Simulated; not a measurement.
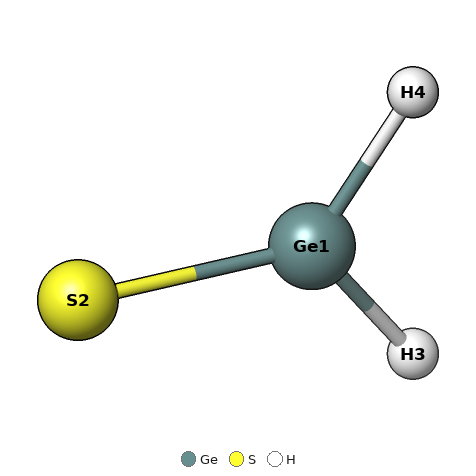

The atoms are numbered. The geometry was computed by an optimisation with PBE0-D4/def2-TZVP.

**How are the neighbours of atom 1 arranged?**

Ge1 has 3 neighbours (S2 at 2.02, H3 at 1.54, H4 at 1.54 Å); the arrangement is trigonal planar.

Run time: the PBE0-D4/def2-TZVP relaxation behind this (4 atoms in its input) took 4.2 s on 2 threads of Intel Xeon Platinum 8488C. The host was shared with other jobs. The program was a development build.
